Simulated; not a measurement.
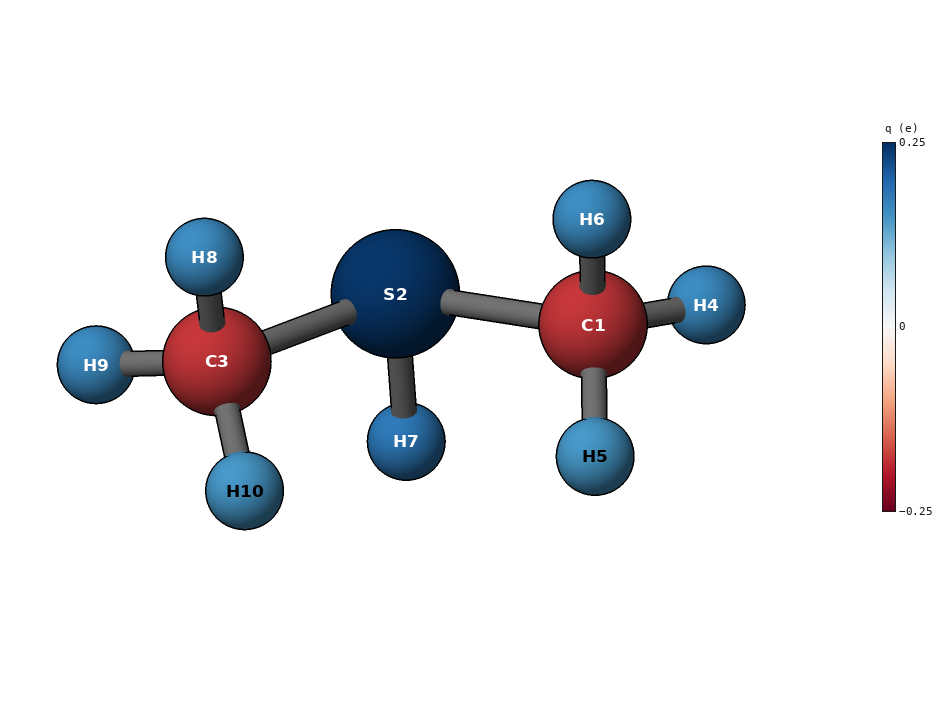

Atoms are coloured by their Mulliken charges. The species has charge +1 and is a spin singlet. Computed geometry: PBE-D4/def2-SVP optimisation. No frequency run is at hand to confirm it as a minimum. Method: RKS PBE-D4/def2-SVP.

Give the Mulliken charges atom by atom.

```json
{"atom": "C1", "value (e)": "−0.18"}
{"atom": "S2", "value (e)": "0.24"}
{"atom": "C3", "value (e)": "−0.18"}
{"atom": "H4", "value (e)": "0.16"}
{"atom": "H5", "value (e)": "0.15"}
{"atom": "H6", "value (e)": "0.16"}
{"atom": "H7", "value (e)": "0.18"}
{"atom": "H8", "value (e)": "0.16"}
{"atom": "H9", "value (e)": "0.16"}
{"atom": "H10", "value (e)": "0.15"}
```

Mulliken values depend strongly on the basis set and can even reverse the polarity of a bond.

Timing: the run behind this (10 atoms in its input) took 9 s (wall time) on 2 threads of Arm Neoverse V2. The host was shared with other jobs. The program was a development build.
